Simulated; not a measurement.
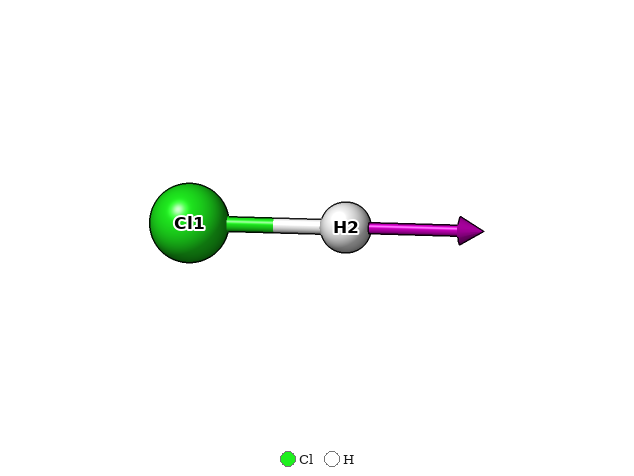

The arrows show one normal mode. Harmonic vibrations computed with RKS PBE0-D4/def2-TZVP at a stationary point of the same level.

Question: Describe the motion.

Answer: Mostly Cl–H stretching.

Question: Estimate its harmonic wavenumber.

Answer: 2997 cm⁻¹; it is mode 1 of 1 counted from the lowest.

The PBE0-D4/def2-TZVP vibrational analysis behind this (2 atoms in its input) needed 1.1 s of wall time on 4 threads of Arm Neoverse V1. The host was shared, and the program was a development build.
